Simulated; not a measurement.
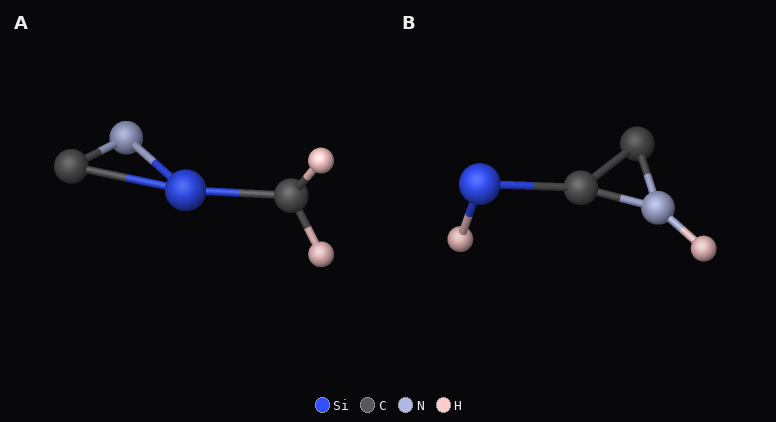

2 stationary structures of one formula. Charge +1, singlet. Geometries: PBE0-D4/def2-TZVP. Electronic energies: RHF-CCSD(T) (frozen core)/def2-TZVPP, without zero-point energy. No frequency run is at hand to confirm each as a minimum.

**Which structure is the most stable?**

A is lowest (Cs); B lies 119.3 kJ/mol above it (C1).

Give E(B) − E(A) in kJ/mol at these levels too: RHF-CCSD(T) (frozen core)/def2-TZVPP; PBE0-D4/def2-TZVPP; PBE-D4/def2-TZVPP; PBE0-D4/def2-TZVP; ωB97M-V/def2-TZVPP; B3LYP-D4/def2-TZVPP; r2SCAN-D4/def2-TZVPP.

| level | E(B) − E(A) (kJ/mol) |
| --- | --- |
| RHF-CCSD(T) (frozen core)/def2-TZVPP | +119.3 |
| PBE0-D4/def2-TZVPP | +84.8 |
| PBE-D4/def2-TZVPP | +95.3 |
| PBE0-D4/def2-TZVP | +84.9 |
| ωB97M-V/def2-TZVPP | +89.6 |
| B3LYP-D4/def2-TZVPP | +96.4 |
| r2SCAN-D4/def2-TZVPP | +108.0 |

Time and hardware: 14 timed runs behind this (inputs of 6 atoms) took 1.5 to 26 s of wall time each (median 3.1 s), on 2 threads of Arm Neoverse V2. The hosts were shared, and the program was a development build.
